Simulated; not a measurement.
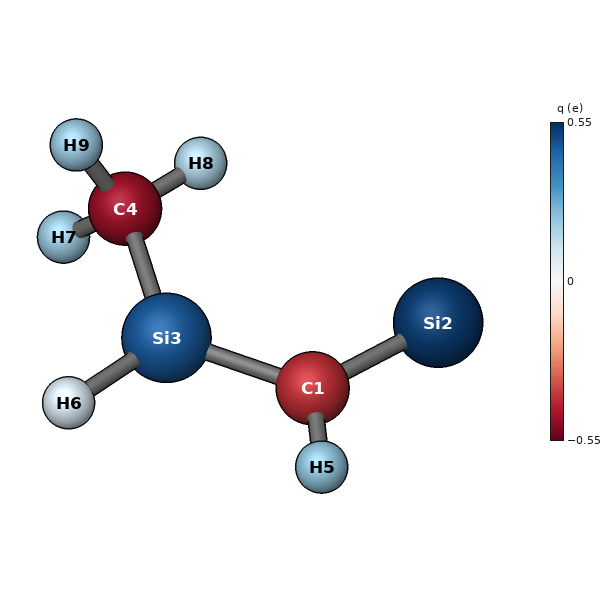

Atoms are coloured by their Mulliken charges. State: charge +1, singlet. Computed geometry: PBE0-D4/def2-TZVP optimisation. No frequency run is at hand to confirm it as a minimum. Method: RKS PBE0-D4/def2-TZVP.

Which atom carries the highest charge (most positive or least negative)?

Si2 (0.52 e).

And the lowest?

C4 (−0.47 e).

Give the Mulliken charges atom by atom.

```json
{"atom": "C1", "value (e)": "−0.40"}
{"atom": "Si2", "value (e)": "0.52"}
{"atom": "Si3", "value (e)": "0.47"}
{"atom": "C4", "value (e)": "−0.47"}
{"atom": "H5", "value (e)": "0.22"}
{"atom": "H6", "value (e)": "0.09"}
{"atom": "H7", "value (e)": "0.20"}
{"atom": "H8", "value (e)": "0.17"}
{"atom": "H9", "value (e)": "0.20"}
```

Mulliken values depend strongly on the basis set and can even reverse the polarity of a bond.

Timing: the PBE0-D4/def2-TZVP run behind this (9 atoms in its input) took 41 s on 2 threads of Arm Neoverse V2. The command was `dft run in.yaml --threads 2 --pin off --events-out ev --progress --plain --max-ram 4352MiB`. The host was shared, and the program was a development build.
